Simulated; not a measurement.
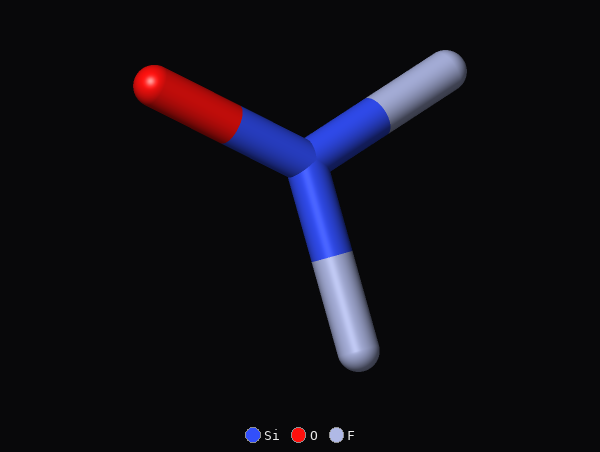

Rendered structure (stick style).

The geometry was computed by an optimisation with PBE0-D4/def2-TZVP.

Describe the molecule.

Formula SiOF2. This geometry has C2v symmetry. All atoms lie on one plane. Coordination: 1 Si trigonal planar.

Run time: the PBE0-D4/def2-TZVP relaxation behind this (4 atoms in its input) took 12 s of wall time on 4 threads of Intel Xeon at 2.5 GHz. The host was shared with other jobs. The program was a development build.
